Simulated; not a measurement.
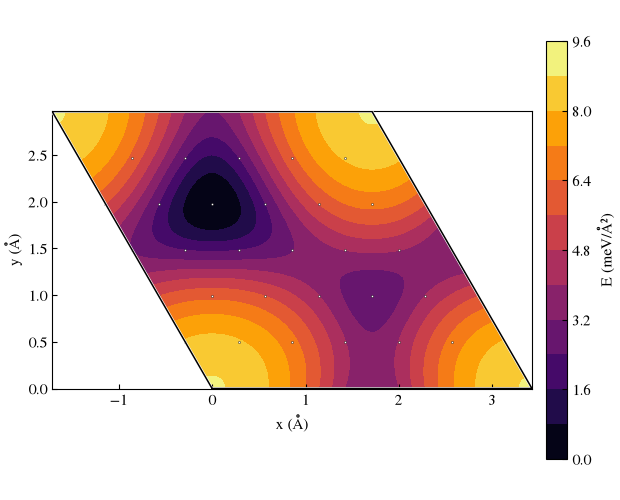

A bilayer of two AsP sheets of the honeycomb type (4 atoms in the cell). 
- The upper layer of a bilayer is slid over the lower one; relaxed at each slide: the heights of all atoms; the origin of the map has As4 above P1.
- Places are given modulo a cell vector. The map is drawn in real space over the plane of the slide.
- The scan uses a 6 × 6 grid; 10 points were computed and 26 follow by symmetry.
- All energies are given in meV/Å² relative to the lowest grid point.
- These are results of DFT PBE+D3(BJ), scalar-relativistic, plane waves, PAW, not measurements. Settings: cutoff 420 eV, k-mesh 9×9×1, gaussian smearing 0.05 eV, no spin polarisation.

The picture shows filled contours, dots at the grid points, the outline of one cell of the plane. Between grid points the surface is interpolated.

The lowest grid point is at (2/6, 4/6) of the cell vectors. A higher local minimum lies near (4/6, 2/6) of the cell vectors (2.7 meV/Å² above the lowest at that grid point). The highest grid point, (0/6, 0/6) of the cell vectors, lies 8.8 meV/Å² above the lowest. On the interpolated surface the easiest way out of the lowest well to the well at (4/6, 2/6) of the cell vectors passes a barrier of about 3.5 meV/Å². Facing atoms of the upper layer at the lowest point: As above As of a deeper plane, the P behind them above P; at the highest: As above P. The relaxed distance between the facing planes is 3.04 Å at the lowest and 3.83 Å at the highest point.

The upper layer is now turned by 180 degrees about the normal; all else is set up alike.

What does this change do to the map?

Answer. The minimum (interpolated where it lies between grid points) moves from (2/6, 4/6) of the cell vectors to (4/6, 2/6) of the cell vectors. The span from the lowest to the highest grid point grows from 8.8 to 10.4 meV/Å². The easiest pass out of the lowest well goes from about 3.5 to about 3.4 meV/Å² on the interpolated surfaces. Higher wells of the new map: (2/6, 4/6) of the cell vectors, 0.7 meV/Å² up (that grid point lay 0.0 meV/Å² up before). In the new map: facing atoms of the upper layer at the lowest point: As above a hollow, the P behind them above P; at the highest: As above P, the P behind them above As. The relaxed distance between the facing planes is 2.85 Å at the lowest and 3.89 Å at the highest point.

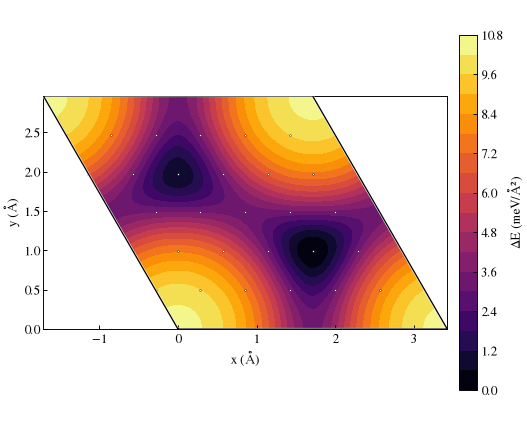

The map after the change, on a colour scale of its own. In the figure: filled contours, dots at the grid points, the outline of one cell of the plane. Between grid points the surface is interpolated.

Timing: of two timed runs behind this (inputs of 4 atoms), the shorter took 4.9 min of wall time and the longer 11 min, on one thread of AMD EPYC 7R43 (Zen 3) or Intel Xeon 6975P-C (Granite Rapids). Launch command: `dft run input.yaml --threads 1 --pin off --max-ram 3072MiB --backend cpu --events-out ev --progress --plain --runs-dir out`. The hosts were shared, so the times are rough. The program was a development build.
